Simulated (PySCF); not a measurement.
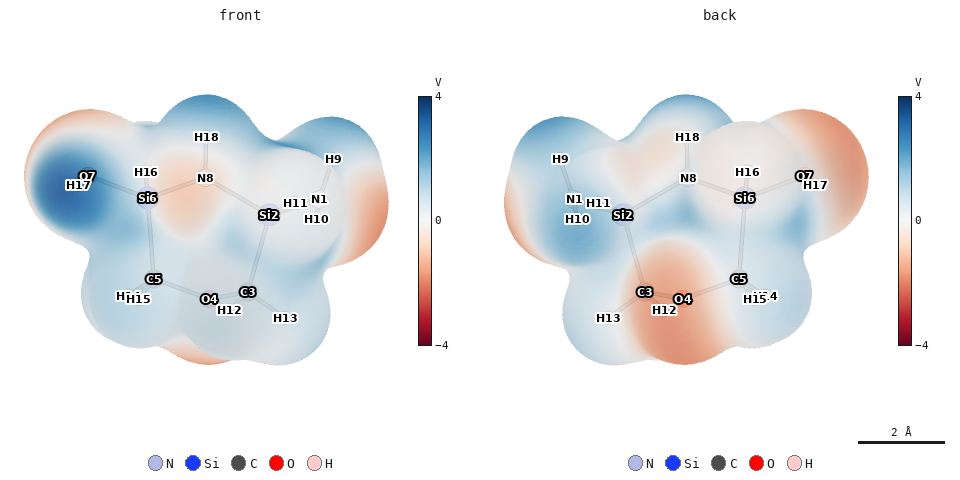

Figure. C2H10N2O2Si2. The electrostatic potential painted on the density surface at 0.004 e/bohr³, seen from the front and from behind; the colour scale runs from red (negative) to blue (positive).

Geometry: GFN2-xTB.

Level of theory: PBE0/pcSseg-1, SCF density, gas phase, non-relativistic in PySCF 2.14.0.

Input file:

```
{"job": {"kind": "nmr", "xc": "PBE0", "basis": "pcSseg-1"}, "charge": 0, "multiplicity": 1}
N      2.595871     0.497058    -0.893715
Si     1.426577     0.089410     0.301696
C      0.697193    -1.589737    -0.222029
O     -0.244151    -1.477727    -1.279181
C     -1.481940    -0.906774    -0.884777
Si    -1.391970     0.961927    -0.504907
O     -2.704973     1.535836     0.270249
N      0.030397     1.121119     0.467074
H      3.030472     1.405124    -0.884130
H      2.444969     0.192626    -1.842317
H      2.089995     0.084060     1.605113
H      0.229779    -2.108473     0.625883
H      1.476569    -2.245805    -0.611452
H     -2.151114    -1.094575    -1.727298
H     -1.880969    -1.477149    -0.029629
H     -1.400905     1.781792    -1.712857
H     -2.949805     1.221704     1.136859
H      0.175243     2.015903     0.909003
```

Command:

```sh
OMP_NUM_THREADS=1 python probes_run.py task.json out
```

Question: Describe the electrostatic potential map.

Answer: The most negative region (about −1.8 V) lies over O4, the most positive (about +3.1 V) over H17. O4 is a likely acceptor of a hydrogen bond.

Timing: the PBE0/pcSseg-1 NMR shielding run behind this (18 atoms in its input) took 75 s of wall time on one thread of Arm Neoverse N1, with a peak memory of 0.83 GiB. The host was shared with other jobs.
